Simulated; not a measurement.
# GaHOS: what the fields show

Input

```
basis:
  gaussian:
    orbitals: def2-TZVPD
crystal:
  periodic: [false, false, false]
  atoms:
    - {symbol: Ga, position_ang: [-3.398309, 1.446658, 0.011575]}
    - {symbol: O, position_ang: [-2.128302, 0.451657, -0.307461]}
    - {symbol: S, position_ang: [-5.059595, 2.753785, 0.455616]}
    - {symbol: H, position_ang: [-5.448334, 2.767776, -0.833335]}
total_charge: 0
hamiltonian:
  xc: pbe0
output:
  forces: true
  orbitals: {seedname: orbitals}
```

Launched as:

```sh
dft run input.yaml --threads 2 --pin off --max-ram 4350MiB --events-out events.jsonl --progress --plain --runs-dir runs
```

Geometry: PBE0-D4/def2-TZVP.

All numbers below come from an electronic-structure code, isolated molecule in a Gaussian basis; Kohn-Sham density functional theory, functional PBE0.

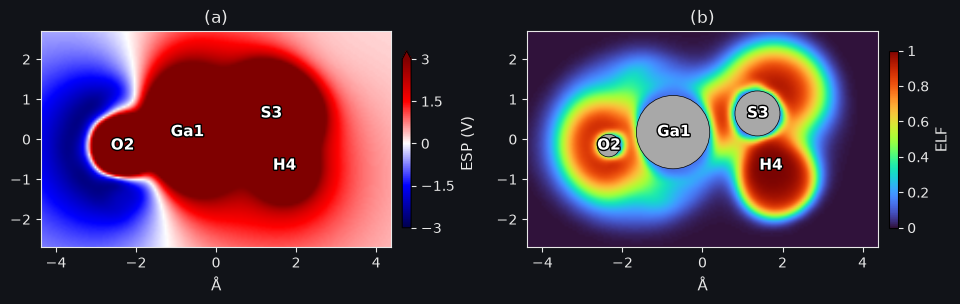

Figure 1. (a) electrostatic potential; (b) ELF on the molecular plane. Grey discs cover the atomic cores in the ELF map.

> What does the map show?

The section cuts through Ga, O, S and H sites. Ga–O (1.64 Å): the ELF peaks at about 0.75 in the valence shell of O, 0.5 Å from its nucleus, and is about 0.25 at the midpoint. Ga–S (2.16 Å): the ELF peaks at about 0.85 in the valence shell of S, 0.9 Å from its nucleus, and is about 0.70 at the midpoint. S–H (1.35 Å): the ELF climbs to about 1 towards the hydrogen, as it does in any bond to H. The ELF also peaks beside O2 and S3, away from the bonds: lone-pair regions. In this plane, outside the dense part of the molecule, the potential is most negative (−2.5 V) near O2.

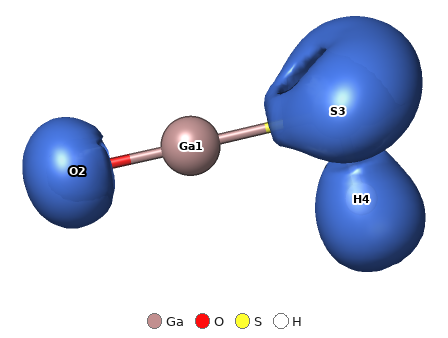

Figure 2. Isosurface of the ELF at 0.8 (blue), seen at a tilt. Only the valence region is drawn (cores and ρ < 0.01 e/Å³ removed).

> Identify the bonds, lone pairs and shells in this picture.

At this value the surface marks out one region around a hydrogen nucleus, one region wrapped around O (its valence shell) and one region wrapped around S (its valence shell).

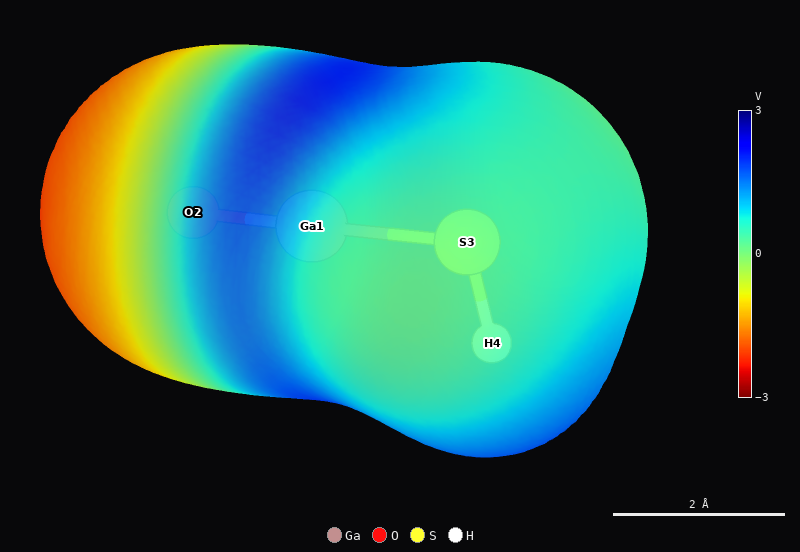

Figure 3. The electrostatic potential painted on the density surface at 0.001 e/bohr³, seen at a tilt; red is negative and blue positive.

> Describe the electrostatic potential map.

The most negative region (about −2.0 V, or −46 kcal/mol for a unit charge) lies over O2, the most positive (about +2.1 V, or +48 kcal/mol for a unit charge) over Ga1. O2 is a likely acceptor of a hydrogen bond.

> How polar is the molecule by this calculation?

Its dipole moment is 4.58 D.

Time and hardware: the run behind this (4 atoms in its input) took 3.3 s (wall time) on 2 threads of Arm Neoverse V1. The host was shared, so the time is rough. The program was a development build.
